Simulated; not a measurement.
A series of calculations on C₃H₁₀SSi

**1. Relaxation**

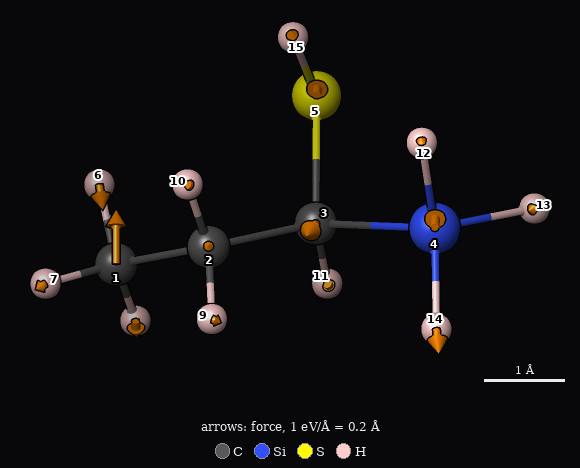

Starting geometry of C$_{3}$H$_{10}$SSi with the computed forces as orange arrows. The picture is a ball-and-stick view, seen at a tilt.

The run was meant to prepare an end point of a later path (torsion) calculation, from a guessed geometry; whether the relaxed structure still is that end point isn't judged here.

All numbers below come from RKS PBE0/6-31G.

Input file:
```yaml
crystal:
  periodic: [false, false, false]
  atoms:
    - { symbol: C, position_ang: [-0.8993, -1.0472, 1.64] }
    - { symbol: C, position_ang: [0.1648, -0.3471, 0.8234] }
    - { symbol: C, position_ang: [-0.2516, -0.0245, -0.6455] }
    - { symbol: Si, position_ang: [1.2827, 0.5752, -1.713] }
    - { symbol: S, position_ang: [-1.5275, 1.2526, -0.7296] }
    - { symbol: H, position_ang: [-1.7941, -0.3104, 1.7792] }
    - { symbol: H, position_ang: [-0.5485, -1.2889, 2.6205] }
    - { symbol: H, position_ang: [-1.2721, -1.8887, 1.1215] }
    - { symbol: H, position_ang: [1.028, -1.0161, 0.8694] }
    - { symbol: H, position_ang: [0.509, 0.5611, 1.3714] }
    - { symbol: H, position_ang: [-0.6396, -0.9291, -1.0752] }
    - { symbol: H, position_ang: [1.7821, 1.847, -1.1611] }
    - { symbol: H, position_ang: [0.7333, 0.7939, -3.1348] }
    - { symbol: H, position_ang: [2.2707, -0.4366, -1.6802] }
    - { symbol: H, position_ang: [-0.8597, 2.208, -0.0567] }
basis:
  gaussian: { orbitals: "6-31G" }
hamiltonian:
  xc: pbe0
relax:
  f_tol: 0.015
  max_steps: 40
```

Launched with:
```bash
dft run input.yaml --threads 1 --pin off --max-ram 2048MiB --backend cpu --events-out ev --progress --plain --runs-dir out
```

**What follows when this structure is relaxed?**

It isn't relaxed: the largest force vector, on C1, is 3.69 eV/Å. The final displacements follow the starting forces only in part (cosine between the two patterns 0.40). The largest move after the best rigid fit is that of H15, 0.18 Å. Largest moves by element: H 0.18 Å, S 0.12 Å, C 0.05 Å, Si 0.05 Å. Some distances before and after: C3–S5 1.807 → 1.902 Å, Si4–H14 1.415 → 1.508 Å, C1–H6 1.167 → 1.094 Å, C1–H8 1.056 → 1.096 Å. Among the angles between lasting bonds that change: S5–C3–H11 108.8° → 102.2°, C3–Si4–H13 105.5° → 110.9°, C1–C2–H9 104.4° → 109.3°. The energy falls by 44.8 kJ/mol in 6 geometry steps. The largest force component goes from 3.1 to 0.014 eV/Å. Cost: 36 s on 1 thread of Arm Neoverse V2 (shared host), peak memory 0.18 GiB.

**2. Relaxation**

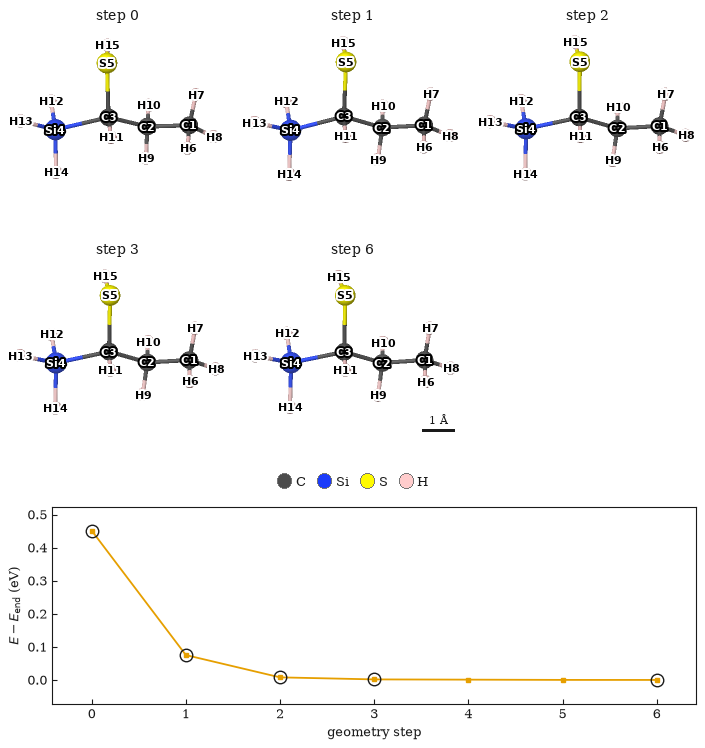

Frames of a relaxation of C₃H₁₀SSi, marked on the history of the run. The picture is a ball-and-stick view, seen at a tilt.

The run was meant to prepare an end point of a later path (torsion) calculation, from a guessed geometry; whether the relaxed structure still is that end point isn't judged here.

Computed with RKS PBE0/6-31G.

Input
```yaml
crystal:
  periodic: [false, false, false]
  atoms:
    - { symbol: C, position_ang: [-0.8993, -1.0472, 1.64] }
    - { symbol: C, position_ang: [0.1648, -0.3471, 0.8234] }
    - { symbol: C, position_ang: [0.62003, 1.03147, 1.39563] }
    - { symbol: Si, position_ang: [1.74425, 2.00607, 0.11518] }
    - { symbol: S, position_ang: [1.54585, 0.85934, 2.93809] }
    - { symbol: H, position_ang: [-1.7941, -0.3104, 1.7792] }
    - { symbol: H, position_ang: [-0.5485, -1.2889, 2.6205] }
    - { symbol: H, position_ang: [-1.2721, -1.8887, 1.1215] }
    - { symbol: H, position_ang: [-0.27338, -0.25481, -0.17373] }
    - { symbol: H, position_ang: [1.02347, -1.04144, 0.66788] }
    - { symbol: H, position_ang: [-0.26575, 1.60789, 1.58701] }
    - { symbol: H, position_ang: [2.98724, 1.24608, -0.10589] }
    - { symbol: H, position_ang: [2.06008, 3.35414, 0.78909] }
    - { symbol: H, position_ang: [1.01093, 2.17524, -1.08256] }
    - { symbol: H, position_ang: [2.50684, 0.04041, 2.47185] }
basis:
  gaussian: { orbitals: "6-31G" }
hamiltonian:
  xc: pbe0
relax:
  f_tol: 0.015
  max_steps: 40
```

Command:
```bash
dft run input.yaml --threads 1 --pin off --max-ram 2048MiB --backend cpu --events-out ev --progress --plain --runs-dir out
```

> Describe the path.

After 6 geometry steps the energy has fallen by 0.451 eV. The largest force component goes from 2.7 to 0.0064 eV/Å. The largest move after the best rigid fit is that of H9, 0.16 Å. By element the largest moves are H 0.16 Å, S 0.12 Å, C 0.08 Å, Si 0.05 Å. Among the contacts that change: C3–S5 1.807 → 1.902 Å, Si4–H14 1.415 → 1.508 Å, C1–H6 1.167 → 1.097 Å, Si4–H13 1.540 → 1.500 Å. Bond angles that change, for instance: S5–C3–H11 108.8° → 102.2°, C3–Si4–H13 105.5° → 110.9°, C1–C2–H9 104.4° → 109.3°. From step 0 to 1: S5 moves most (0.15 Å), energy −0.376 eV. From step 1 to 2: H15 moves most (0.10 Å), energy −0.067 eV. From step 2 to 3: H12 moves most (0.02 Å), energy −0.006 eV. From step 3 to 6: H atoms move most (0.05 Å), energy −0.002 eV.

```csv
step,"E − E(0), eV","largest force component, eV/Å"
0,0.0000,2.7405
1,-0.3762,1.0937
2,-0.4435,0.3425
3,-0.4497,0.0876
4,-0.4505,0.0664
5,-0.4512,0.0184
6,-0.4514,0.0064
```

**3. Path**

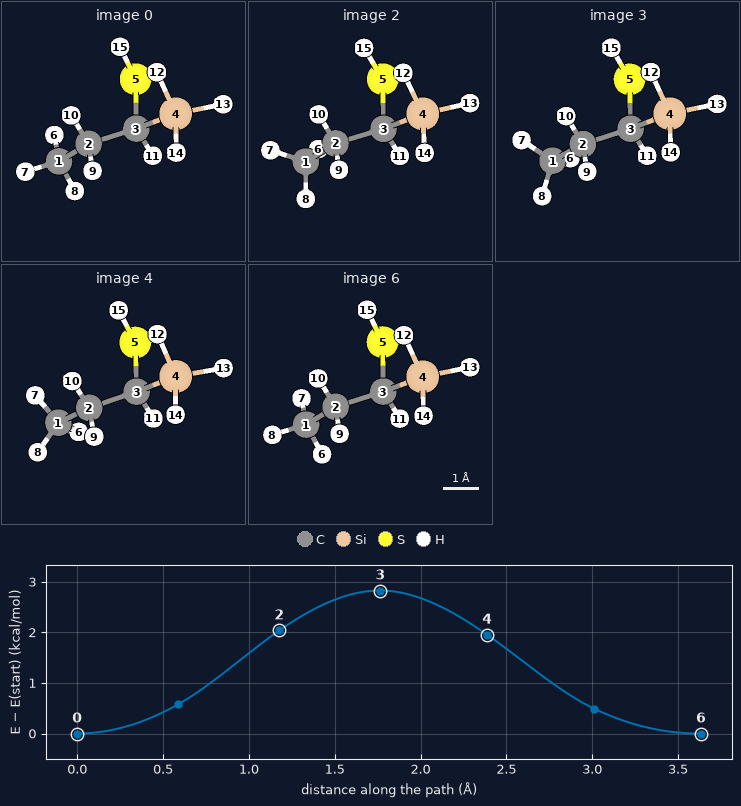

NEB run on C$_{3}$H$_{10}$SSi. Images are numbered from 0 (start) to 6 (end). Style: ball-and-stick. Shown from a free direction.

All numbers below come from an electronic-structure code, RKS PBE0/6-31G. Settings: 5 movable images; climbing image; force threshold 0.03 eV/Å; iteration limit 48; starting path by image-dependent pair potential.

Read off the barrier and say what moves.

Answer. The barrier is about 2.83 kcal/mol in both directions, with image 3 at the top; the ends have the same energy. The motion is a rotation about the C1–C2 bond by about 120°. No bond forms or breaks between the ends. The band converged in 6 iterations. The largest component of the band force went from 0.73 to 0.0074 eV/Å. The climbing image converged on the top of the path. Its vibrational analysis gives one imaginary mode (231i cm⁻¹), as a transition state must have.

The run took 2.6 min on 1 thread of Arm Neoverse V2, on a shared host, peak memory 0.19 GiB.
